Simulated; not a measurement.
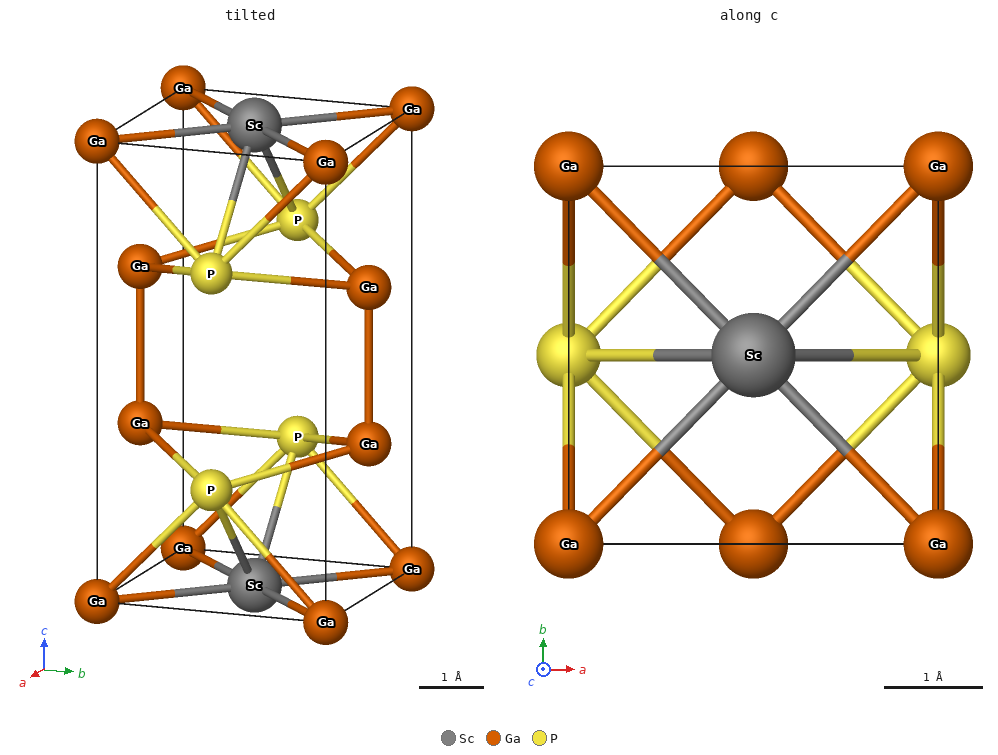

A ball-and-stick picture of a crystal structure, seen slightly off an axis and along the c axis. Thin lines show the conventional unit cell, with boundary atoms drawn in all their periodic places. Cell: a = 3.78 Å, b = 3.87 Å, c = 7.48 Å, α = 90.00°, β = 90.00°, γ = 90.00°.

The structure was taken from a structure type filled with these elements by a generator (whether the compound takes this form wasn't checked). Earlier steps of the study may have refined or changed the cell and positions. It went into a calculation with the program.

### Describe the crystal.

Its composition is ScGa3P2. The atoms follow space group Pmmm (No. 47); the Bravais lattice is primitive orthorhombic. The cell has 6 atoms, namely 1 Sc, 3 Ga, 2 P. Within bonding distance, the neighbour counts come to Sc 8, Ga 5 to 8 (mean 6.0) and P 8.

Electronic-structure method: DFT PBE, scalar-relativistic, plane waves, PAW. Parameters: a 420 eV plane-wave basis, the zone sampled with 10×10×6 points, Gaussian smearing of 0.1 eV, no spin polarisation.

### Classify it as metallic or gapped, with the value.

A metal: bands cross the Fermi level.

### What net charge does each kind of atom have (Bader)?

Sc +1.39 e; Ga -0.17 to +0.40 e; P -1.00 e.

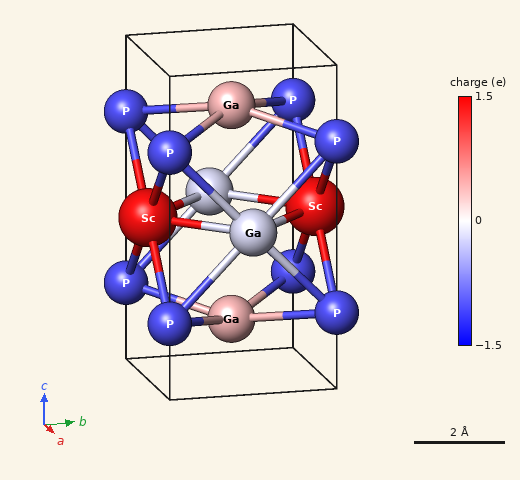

The atoms coloured by those charges. The run's cell of 6 atoms is drawn, so axes and origin can differ from the first picture.

### Is this the optimised geometry for these settings?

Yes. All forces vanish to within 0.01 eV/Å. The pressure is 0.0 GPa, close to zero.

The PBE single point behind this (6 atoms in its input) took 80 s on one thread of AMD EPYC 9R45 (Zen 5), with a peak memory of 1 GiB. The command was `dft run input.yaml --threads 1 --pin off --max-ram 2560MiB --backend cpu --events-out ev --progress --plain --runs-dir out`. The host was shared, so the time is rough. The program was a development build.
